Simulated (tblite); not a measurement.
C₂H₇GaO: geometry relaxation (part 1 of 2)

The run: geometry relaxation of C₂H₇GaO. Method and program: GFN2-xTB geometry optimisation, gas phase (tblite 0.8.0).

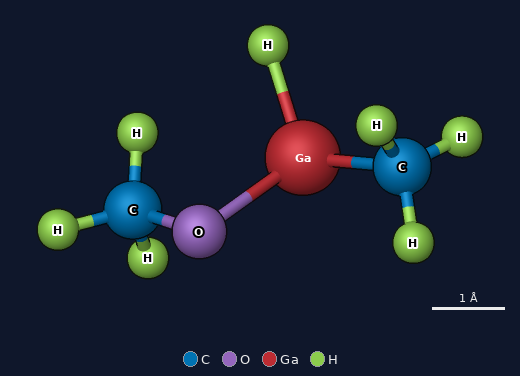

The input geometry (ball-and-stick view, seen at a tilt). Sticks mark near contacts.

### Key numbers

| quantity | value |
| --- | --- |
| outcome | converged |
| total energy | −356.8580 eV |
| hardware | 1 CPU thread, shared host |
| wall time | 0.56 s |
| peak memory | 0.19 GiB |

### The input
```
{"job": {"kind": "relax", "xc": "GFN2-xTB", "basis": "xTB"}, "charge": 0, "multiplicity": 1}
C     -1.891600    -0.350400     0.335200
O     -0.735100    -0.718700     0.944700
Ga     0.372300     0.226700    -0.510700
C      2.051300    -0.000300     0.190300
H     -2.002400    -1.025900    -0.535000
H     -2.805900    -0.558600     0.949800
H     -1.845400     0.721100     0.050900
H     -0.101700     1.823600    -0.723500
H      2.242000    -1.071000     0.485000
H      2.024400     0.589900     1.129700
H      2.703000     0.368900    -0.583400
```

The first line tells a small driver script what to run in tblite; the rest is the geometry in Å.

Run as:
```bash
OMP_NUM_THREADS=1 python <driver script> task.json out
```

### Output
```
step      E/eV     max force
  0    -354.65504    3.658
  1    -355.05868    2.187
  2    -355.32693    1.527
  3    -355.53796    1.811
  4    -355.66535    2.052
  5    -355.99660    1.730
  6    -356.13122    1.709
  7    -356.26650    1.406
  8    -356.34453    0.791
  9    -356.41886    1.036
 10    -356.52010    1.093
 11    -356.58580    0.756
 12    -356.62302    0.521
 13    -356.65185    0.467
 14    -356.66845    0.378
 15    -356.68419    0.304
 16    -356.69482    0.253
 17    -356.70275    0.237
 18    -356.71053    0.236
 19    -356.71925    0.330
 20    -356.72816    0.352
 21    -356.73637    0.263
 22    -356.74276    0.182
 23    -356.74826    0.218
 24    -356.75307    0.286
 25    -356.75685    0.271
 26    -356.75989    0.172
 27    -356.76227    0.135
 28    -356.76432    0.164
 29    -356.76672    0.194
 30    -356.77046    0.234
 31    -356.77701    0.270
 32    -356.78627    0.347
 33    -356.79430    0.272
 34    -356.79939    0.204
 35    -356.80199    0.189
 36    -356.80539    0.194
 37    -356.80943    0.191
 38    -356.81251    0.143
 39    -356.81451    0.126
 40    -356.81604    0.112
 41    -356.81784    0.136
 42    -356.82059    0.115
 43    -356.82268    0.083
 44    -356.82394    0.095
 45    -356.82490    0.093
 46    -356.82637    0.125
 47    -356.82854    0.134
 48    -356.83255    0.185
 49    -356.83535    0.183
 50    -356.83793    0.184
 51    -356.84018    0.221
 52    -356.84250    0.179
 53    -356.84560    0.129
 54    -356.84904    0.117
 55    -356.85004    0.101
 56    -356.85156    0.079
 57    -356.85282    0.098
 58    -356.85456    0.093
 59    -356.85577    0.110
 60    -356.85652    0.062
 61    -356.85689    0.040
 62    -356.85719    0.033
 63    -356.85739    0.037
 64    -356.85756    0.040
 65    -356.85769    0.035
 66    -356.85778    0.025
 67    -356.85784    0.019
 68    -356.85790    0.016
 69    -356.85796    0.019
 70    -356.85801    0.013
 71    -356.85803    0.005
```

### Trajectory as extended XYZ (Å, eV, eV/Å), 43 of the 72 frames kept, from step=0 to step=71
```
11
Properties=species:S:1:pos:R:3:forces:R:3 step=0 energy=-354.65504
C    -1.8916   -0.3504    0.3352   -2.1400  -0.5350  -0.2950
O    -0.7351   -0.7187    0.9447    2.2010   0.5930  -0.4790
Ga    0.3723    0.2267   -0.5107   -3.4140   0.5820   1.1770
C     2.0513   -0.0003    0.1903    2.6810  -1.5200   1.3290
H    -2.0024   -1.0259   -0.5350   -0.5530   0.4720  -0.5730
H    -2.8059   -0.5586    0.9498    0.5820   0.3580   0.0360
H    -1.8454    0.7211    0.0509   -0.8860  -0.1760  -0.1780
H    -0.1017    1.8236   -0.7235   -0.1360  -0.6480  -0.3890
H     2.2420   -1.0710    0.4850    0.2050   0.9210  -0.3470
H     2.0244    0.5899    1.1297    0.3690  -0.1450  -0.6570
H     2.7030    0.3689   -0.5834    1.0940   0.0990   0.3760
11
Properties=species:S:1:pos:R:3:forces:R:3 step=2 energy=-355.32693
C    -1.9403   -0.3661    0.3252    0.3870   0.0280  -0.1970
O    -0.6754   -0.6879    0.9117   -0.1790   0.6340  -0.8720
Ga    0.2732    0.2437   -0.4480    0.0960   0.1540   1.5160
C     2.1221   -0.0339    0.2149   -0.3100   0.4610  -0.5860
H    -2.0268   -1.0091   -0.5573   -0.5700   0.1730  -0.3530
H    -2.7926   -0.5489    0.9600   -0.0830  -0.0890   0.5620
H    -1.8850    0.7089    0.0449   -0.9410  -0.3170  -0.1230
H    -0.1091    1.7990   -0.7396   -0.2780  -0.3720  -0.3040
H     2.2564   -1.0563    0.4776    0.5190  -0.6350   0.1140
H     2.0417    0.5857    1.1090    0.4800   0.0070  -0.0880
H     2.7468    0.3704   -0.5653    0.8790  -0.0450   0.3300
11
Properties=species:S:1:pos:R:3:forces:R:3 step=3 energy=-355.53796
C    -1.9550   -0.3736    0.3144    0.4300   0.1080  -0.0450
O    -0.6490   -0.6540    0.8699   -1.1460   0.0620  -0.2130
Ga    0.2237    0.2569   -0.3726    1.6220   0.4380   0.6770
C     2.1507   -0.0386    0.2114   -0.9570   0.3620  -0.7040
H    -2.0555   -0.9954   -0.5789   -0.5230   0.0210  -0.1840
H    -2.7880   -0.5463    0.9811    0.0460  -0.2540   0.4740
H    -1.9321    0.6935    0.0383   -0.8630  -0.0650  -0.1880
H    -0.1208    1.7756   -0.7566   -0.3580  -0.2320  -0.2370
H     2.2784   -1.0663    0.4768    0.4700  -0.4480   0.0760
H     2.0642    0.5837    1.0956    0.5370   0.0720   0.1680
H     2.7943    0.3699   -0.5465    0.7420  -0.0640   0.1760
11
Properties=species:S:1:pos:R:3:forces:R:3 step=5 energy=-355.99660
C    -1.9820   -0.3831    0.2938   -1.0720   0.1420  -0.0660
O    -0.6938   -0.6097    0.8054   -0.6920  -0.6450   0.5200
Ga    0.2711    0.3331   -0.2170    1.3620   0.8650  -0.6240
C     2.1502   -0.0414    0.1687    0.9540  -0.1020   0.2250
H    -2.1468   -0.9700   -0.6267   -0.2740  -0.1080   0.3270
H    -2.7644   -0.5625    1.0460    0.2230  -0.3560  -0.1090
H    -2.0818    0.6709    0.0088   -0.4170   0.2590  -0.1680
H    -0.1711    1.7161   -0.8050   -0.3100  -0.0780  -0.1290
H     2.3493   -1.0921    0.4740   -0.0090   0.6400  -0.2470
H     2.1490    0.5825    1.0833    0.4850  -0.2720  -0.0340
H     2.9313    0.3615   -0.4983   -0.2500  -0.3450   0.3030
11
Properties=species:S:1:pos:R:3:forces:R:3 step=7 energy=-356.26650
C    -2.0541   -0.3805    0.2729   -0.6570   0.1370   0.0590
O    -0.7561   -0.5947    0.7634    0.1700   0.0680  -0.2320
Ga    0.3631    0.4312   -0.1118   -0.2300   0.1270  -0.5360
C     2.2093   -0.0440    0.1497    1.1070  -0.1020   0.8610
H    -2.2368   -0.9571   -0.6467   -0.1930  -0.2880   0.4150
H    -2.7416   -0.5960    1.0940   -0.2570  -0.3040  -0.2640
H    -2.2253    0.6641   -0.0221   -0.0640   0.2520   0.0290
H    -0.2286    1.6644   -0.8516   -0.1720   0.0800  -0.0500
H     2.4056   -1.0854    0.4592   -0.1610   0.3350  -0.1950
H     2.2451    0.5662    1.0729    0.4810  -0.2300   0.2400
H     3.0302    0.3372   -0.4470   -0.0230  -0.0750  -0.3260
11
Properties=species:S:1:pos:R:3:forces:R:3 step=8 energy=-356.34453
C    -2.0890   -0.3758    0.2677   -0.1210   0.0850   0.0840
O    -0.7733   -0.5883    0.7443    0.1590   0.3260  -0.4450
Ga    0.3891    0.4638   -0.0910   -0.3290  -0.1980  -0.4510
C     2.2513   -0.0446    0.1617    0.3510   0.1890   0.6060
H    -2.2687   -0.9601   -0.6429   -0.2090  -0.3050   0.3370
H    -2.7414   -0.6138    1.1031   -0.4230  -0.2350  -0.1830
H    -2.2709    0.6675   -0.0308   -0.0170   0.1680   0.1100
H    -0.2503    1.6506   -0.8669   -0.1220   0.1300  -0.0450
H     2.4194   -1.0771    0.4506   -0.0800  -0.1650  -0.0420
H     2.2857    0.5557    1.0754    0.5530  -0.0600   0.5620
H     3.0589    0.3275   -0.4383    0.2380   0.0650  -0.5350
11
Properties=species:S:1:pos:R:3:forces:R:3 step=10 energy=-356.52010
C    -2.1592   -0.3599    0.2647    0.6210  -0.1160   0.0470
O    -0.8028   -0.5591    0.6845   -0.0050   0.5340  -0.5070
Ga    0.4306    0.5069   -0.1030   -0.1770  -0.5460  -0.1260
C     2.3489   -0.0253    0.2194   -0.5630   0.3570  -0.3250
H    -2.3405   -0.9907   -0.6062   -0.2300  -0.1230   0.0090
H    -2.7737   -0.6646    1.1037   -0.3540   0.0930   0.0320
H    -2.3500    0.6872   -0.0365   -0.0620  -0.2010   0.2170
H    -0.2984    1.6399   -0.8969    0.0050   0.1630  -0.0760
H     2.4350   -1.0752    0.4321   -0.0060  -0.4370   0.0770
H     2.4044    0.5344    1.1321    0.6720   0.2010   0.8380
H     3.1165    0.3117   -0.4609    0.0990   0.0750  -0.1860
11
Properties=species:S:1:pos:R:3:forces:R:3 step=12 energy=-356.62302
C    -2.1849   -0.3573    0.2658    0.2230  -0.1740  -0.0330
O    -0.8166   -0.5181    0.6261   -0.0060   0.1650  -0.1640
Ga    0.4436    0.5084   -0.1292    0.0760  -0.2480  -0.0250
C     2.3962   -0.0017    0.2534   -0.4810   0.1720  -0.1020
H    -2.3963   -1.0172   -0.5789   -0.1230   0.0530  -0.1320
H    -2.8097   -0.6904    1.1000    0.0440   0.2990   0.0630
H    -2.3998    0.6902   -0.0278   -0.1050  -0.3600   0.1700
H    -0.3269    1.6435   -0.9189    0.1590   0.0850  -0.0570
H     2.4399   -1.0813    0.4207   -0.0160   0.1270   0.0270
H     2.5163    0.5249    1.2048    0.4730  -0.1390  -0.0290
H     3.1490    0.3043   -0.4830   -0.2440   0.0190   0.2820
11
Properties=species:S:1:pos:R:3:forces:R:3 step=14 energy=-356.66845
C    -2.1784   -0.3690    0.2643   -0.2700  -0.0610  -0.0470
O    -0.8148   -0.4974    0.6013    0.0450  -0.2240   0.0650
Ga    0.4430    0.4915   -0.1393    0.0900   0.1720  -0.1390
C     2.3778    0.0123    0.2586    0.0490  -0.0470   0.2400
H    -2.4166   -1.0206   -0.5815   -0.0250  -0.0010  -0.0620
H    -2.8153   -0.6761    1.1027    0.2000   0.1210   0.0830
H    -2.4168    0.6685   -0.0144   -0.1040  -0.0770  -0.0020
H    -0.3211    1.6502   -0.9274    0.2390  -0.0020  -0.0220
H     2.4387   -1.0749    0.4200   -0.0860   0.2620  -0.0110
H     2.5728    0.5148    1.2217    0.1680  -0.1880  -0.2820
H     3.1415    0.3059   -0.4730   -0.3050   0.0450   0.1750
11
Properties=species:S:1:pos:R:3:forces:R:3 step=15 energy=-356.68419
C    -2.1824   -0.3749    0.2622   -0.2160  -0.0280  -0.0260
O    -0.8153   -0.4945    0.5916    0.0330  -0.2470   0.0380
Ga    0.4487    0.4904   -0.1454   -0.0480   0.2230  -0.1010
C     2.3708    0.0183    0.2656    0.1720  -0.1210   0.2200
H    -2.4270   -1.0222   -0.5843   -0.0150  -0.0430  -0.0260
H    -2.8125   -0.6680    1.1072    0.1710   0.0030   0.1220
H    -2.4288    0.6575   -0.0094   -0.0920   0.0780  -0.0800
H    -0.3132    1.6523   -0.9322    0.2560  -0.0120  -0.0230
H     2.4368   -1.0667    0.4195   -0.1140   0.1410  -0.0020
H     2.6022    0.5058    1.2220    0.0620  -0.0810  -0.1260
H     3.1315    0.3074   -0.4637   -0.2100   0.0880   0.0050
11
Properties=species:S:1:pos:R:3:forces:R:3 step=17 energy=-356.70275
C    -2.1981   -0.3817    0.2583    0.0400   0.0320   0.0100
O    -0.8193   -0.4983    0.5722   -0.0400  -0.1010  -0.1060
Ga    0.4571    0.5012   -0.1565   -0.1300   0.0630   0.1140
C     2.3750    0.0243    0.2855    0.0250  -0.0240  -0.0130
H    -2.4486   -1.0299   -0.5854   -0.0320  -0.0540   0.0310
H    -2.8048   -0.6634    1.1207    0.1050  -0.0890   0.1200
H    -2.4560    0.6491   -0.0079   -0.0310   0.0850  -0.1040
H    -0.2939    1.6546   -0.9429    0.2220   0.0510  -0.0660
H     2.4300   -1.0544    0.4181   -0.0990  -0.1570   0.0370
H     2.6547    0.4909    1.2272   -0.0170   0.0810   0.1570
H     3.1147    0.3130   -0.4563   -0.0430   0.1130  -0.1780
11
Properties=species:S:1:pos:R:3:forces:R:3 step=19 energy=-356.71925
C    -2.2112   -0.3861    0.2552    0.1130   0.0340   0.0230
O    -0.8245   -0.5114    0.5468   -0.0580   0.0920  -0.1990
Ga    0.4538    0.5158   -0.1562    0.0470  -0.1410   0.2950
C     2.3802    0.0274    0.3043   -0.1120   0.0990  -0.1070
H    -2.4699   -1.0404   -0.5840   -0.0690  -0.0170   0.1270
H    -2.7865   -0.6645    1.1422    0.0490  -0.0740  -0.0120
H    -2.4819    0.6463   -0.0147    0.0610  -0.0680  -0.0330
H    -0.2555    1.6619   -0.9584    0.1200   0.1450  -0.1120
H     2.4149   -1.0534    0.4199   -0.0310  -0.1520   0.0230
H     2.6991    0.4823    1.2401   -0.0960   0.0630   0.1200
H     3.0923    0.3276   -0.4622   -0.0230   0.0190  -0.1250
11
Properties=species:S:1:pos:R:3:forces:R:3 step=20 energy=-356.72816
C    -2.2138   -0.3882    0.2544    0.0680   0.0120   0.0200
O    -0.8263   -0.5201    0.5322   -0.0210   0.1540  -0.1960
Ga    0.4489    0.5198   -0.1474    0.1470  -0.1510   0.2820
C     2.3776    0.0284    0.3104   -0.1050   0.0970  -0.0730
H    -2.4787   -1.0450   -0.5817   -0.0960  -0.0180   0.1590
H    -2.7719   -0.6652    1.1540    0.0030  -0.0530  -0.0790
H    -2.4896    0.6438   -0.0204    0.0930  -0.1180   0.0130
H    -0.2272    1.6700   -0.9681    0.0760   0.1510  -0.1000
H     2.4041   -1.0565    0.4225    0.0160  -0.0300  -0.0070
H     2.7115    0.4807    1.2460   -0.1310   0.0130   0.0240
H     3.0762    0.3378   -0.4689   -0.0500  -0.0570  -0.0430
11
Properties=species:S:1:pos:R:3:forces:R:3 step=22 energy=-356.74276
C    -2.2138   -0.3919    0.2543   -0.0380  -0.0430  -0.0010
O    -0.8273   -0.5284    0.5032    0.0640   0.1170  -0.0950
Ga    0.4460    0.5205   -0.1195    0.1530   0.0770   0.0270
C     2.3669    0.0307    0.3156    0.0000  -0.0060   0.0450
H    -2.4945   -1.0526   -0.5710   -0.1240  -0.0730   0.1110
H    -2.7474   -0.6680    1.1681   -0.0760  -0.0160  -0.0790
H    -2.4927    0.6349   -0.0292    0.0680  -0.0690   0.0560
H    -0.1756    1.6899   -0.9863    0.0760   0.0410   0.0170
H     2.3880   -1.0606    0.4262    0.0820   0.1540  -0.0470
H     2.7152    0.4802    1.2524   -0.1330  -0.0480  -0.1070
H     3.0461    0.3506   -0.4809   -0.0710  -0.1340   0.0720
11
Properties=species:S:1:pos:R:3:forces:R:3 step=24 energy=-356.75307
C    -2.2194   -0.3973    0.2539   -0.0210  -0.0620  -0.0060
O    -0.8274   -0.5215    0.4699    0.0480   0.0210  -0.0080
Ga    0.4587    0.5294   -0.0999   -0.0520   0.2260  -0.1670
C     2.3637    0.0347    0.3242    0.0310  -0.0680   0.0250
H    -2.5221   -1.0660   -0.5538   -0.0750  -0.1050   0.0050
H    -2.7390   -0.6740    1.1735   -0.0540   0.0140   0.0210
H    -2.4985    0.6240   -0.0308   -0.0200   0.0240   0.0320
H    -0.1381    1.7060   -1.0003    0.1130  -0.0290   0.1050
H     2.3846   -1.0542    0.4243    0.0780   0.0400  -0.0100
H     2.7222    0.4755    1.2571   -0.0650   0.0040  -0.0450
H     3.0260    0.3488   -0.4851    0.0160  -0.0650   0.0490
11
Properties=species:S:1:pos:R:3:forces:R:3 step=25 energy=-356.75685
C    -2.2234   -0.4013    0.2533    0.0020  -0.0430  -0.0070
O    -0.8270   -0.5170    0.4536    0.0060   0.0010   0.0030
Ga    0.4644    0.5390   -0.0967   -0.1080   0.1840  -0.1670
C     2.3641    0.0361    0.3298   -0.0100  -0.0470  -0.0260
H    -2.5377   -1.0750   -0.5459   -0.0310  -0.0880  -0.0150
H    -2.7375   -0.6765    1.1765   -0.0140   0.0230   0.0480
H    -2.5038    0.6192   -0.0302   -0.0510   0.0210   0.0160
H    -0.1200    1.7122   -1.0044    0.1040  -0.0060   0.1010
H     2.3853   -1.0500    0.4229    0.0610  -0.0670   0.0180
H     2.7285    0.4724    1.2593   -0.0330   0.0410   0.0120
H     3.0181    0.3462   -0.4852    0.0740  -0.0180   0.0170
11
Properties=species:S:1:pos:R:3:forces:R:3 step=27 energy=-356.76227
C    -2.2283   -0.4089    0.2522   -0.0030   0.0090   0.0030
O    -0.8259   -0.5122    0.4312   -0.0540   0.0120  -0.0140
Ga    0.4656    0.5598   -0.0985   -0.0420  -0.0360  -0.0580
C     2.3611    0.0355    0.3351   -0.0600  -0.0030  -0.0650
H    -2.5590   -1.0912   -0.5358    0.0410  -0.0290   0.0110
H    -2.7331   -0.6775    1.1840    0.0470   0.0210   0.0360
H    -2.5127    0.6122   -0.0292   -0.0770  -0.0350  -0.0070
H    -0.0861    1.7227   -1.0054    0.0300   0.1140   0.0230
H     2.3882   -1.0488    0.4230    0.0200  -0.1270   0.0410
H     2.7322    0.4708    1.2611   -0.0190   0.0540   0.0380
H     3.0089    0.3429   -0.4845    0.1170   0.0190  -0.0070
11
Properties=species:S:1:pos:R:3:forces:R:3 step=29 energy=-356.76672
C    -2.2303   -0.4138    0.2518   -0.0410   0.0180   0.0120
O    -0.8267   -0.5091    0.4184   -0.0330   0.0330  -0.0260
Ga    0.4606    0.5726   -0.1015    0.0720  -0.1800  -0.0080
C     2.3538    0.0308    0.3311    0.0410  -0.0210  -0.0010
H    -2.5668   -1.1036   -0.5290    0.0560   0.0050   0.0400
H    -2.7251   -0.6759    1.1916    0.0480   0.0060   0.0180
H    -2.5205    0.6057   -0.0300   -0.0900  -0.0500  -0.0250
H    -0.0587    1.7390   -1.0018   -0.0330   0.1890  -0.0290
H     2.3928   -1.0569    0.4266   -0.0150   0.0240   0.0220
H     2.7201    0.4757    1.2592   -0.0480  -0.0090  -0.0460
H     3.0117    0.3411   -0.4834    0.0440  -0.0140   0.0430
11
Properties=species:S:1:pos:R:3:forces:R:3 step=30 energy=-356.77046
C    -2.2334   -0.4174    0.2520   -0.0560   0.0070   0.0170
O    -0.8289   -0.5045    0.4061   -0.0050   0.0400  -0.0230
Ga    0.4587    0.5783   -0.1051    0.1160  -0.2020  -0.0230
C     2.3496    0.0264    0.3275    0.1300  -0.0430   0.0490
H    -2.5725   -1.1146   -0.5214    0.0500   0.0180   0.0460
H    -2.7178   -0.6750    1.1983    0.0400  -0.0070   0.0190
H    -2.5307    0.5988   -0.0313   -0.1020  -0.0370  -0.0410
H    -0.0375    1.7586   -0.9994   -0.0500   0.1850  -0.0260
H     2.3970   -1.0638    0.4302   -0.0370   0.1370   0.0070
H     2.7093    0.4799    1.2576   -0.0680  -0.0590  -0.1040
H     3.0172    0.3386   -0.4814   -0.0190  -0.0400   0.0800
11
Properties=species:S:1:pos:R:3:forces:R:3 step=32 energy=-356.78627
C    -2.2564   -0.4349    0.2540   -0.0220  -0.0210   0.0410
O    -0.8438   -0.4742    0.3367    0.0150   0.0790  -0.0150
Ga    0.4642    0.5948   -0.1364    0.1400  -0.1040  -0.1070
C     2.3444    0.0088    0.3217    0.2740  -0.0630   0.1200
H    -2.6068   -1.1710   -0.4784    0.0400   0.0720   0.0540
H    -2.6856   -0.6732    1.2322    0.0590  -0.0380   0.0030
H    -2.5969    0.5622   -0.0375   -0.1270  -0.0210  -0.0860
H     0.0587    1.8641   -0.9914   -0.0350   0.0030   0.0720
H     2.4137   -1.0837    0.4459   -0.1040   0.3310  -0.0170
H     2.6783    0.4902    1.2531   -0.0980  -0.1600  -0.1710
H     3.0410    0.3224   -0.4671   -0.1410  -0.0780   0.1070
11
Properties=species:S:1:pos:R:3:forces:R:3 step=34 energy=-356.79939
C    -2.2746   -0.4444    0.2575    0.0300   0.0460   0.0120
O    -0.8587   -0.4441    0.2933    0.0670   0.1220  -0.0270
Ga    0.4808    0.5938   -0.1782    0.0210   0.0210  -0.0530
C     2.3571   -0.0007    0.3237    0.0140   0.0310  -0.0080
H    -2.6247   -1.2042   -0.4476    0.0180   0.0380   0.0130
H    -2.6684   -0.6737    1.2519    0.0830  -0.0420   0.0240
H    -2.6556    0.5360   -0.0426   -0.0850  -0.0460  -0.0700
H     0.1020    1.9326   -0.9791    0.0200  -0.1660   0.1170
H     2.4219   -1.0833    0.4554   -0.1020   0.0620   0.0130
H     2.6689    0.4877    1.2495   -0.0490  -0.0530   0.0310
H     3.0622    0.3055   -0.4508   -0.0170  -0.0120  -0.0530
11
Properties=species:S:1:pos:R:3:forces:R:3 step=36 energy=-356.80539
C    -2.2775   -0.4421    0.2592    0.0570   0.0270  -0.0260
O    -0.8597   -0.4273    0.2836   -0.0040   0.1010  -0.0250
Ga    0.4902    0.5910   -0.1911   -0.0050   0.0390   0.0120
C     2.3655    0.0018    0.3257   -0.1550   0.0720  -0.0910
H    -2.6266   -1.2048   -0.4417    0.0340  -0.0240  -0.0050
H    -2.6604   -0.6775    1.2561    0.0830  -0.0070   0.0240
H    -2.6781    0.5280   -0.0488   -0.0350  -0.0180  -0.0100
H     0.1021    1.9306   -0.9697    0.0300  -0.1170   0.0660
H     2.4152   -1.0754    0.4571   -0.0680  -0.1460   0.0190
H     2.6725    0.4803    1.2523   -0.0020   0.0500   0.1270
H     3.0677    0.3007   -0.4497    0.0660   0.0220  -0.0910
```

Hardware used: one thread of Arm Neoverse V2. The machine was shared with other jobs.
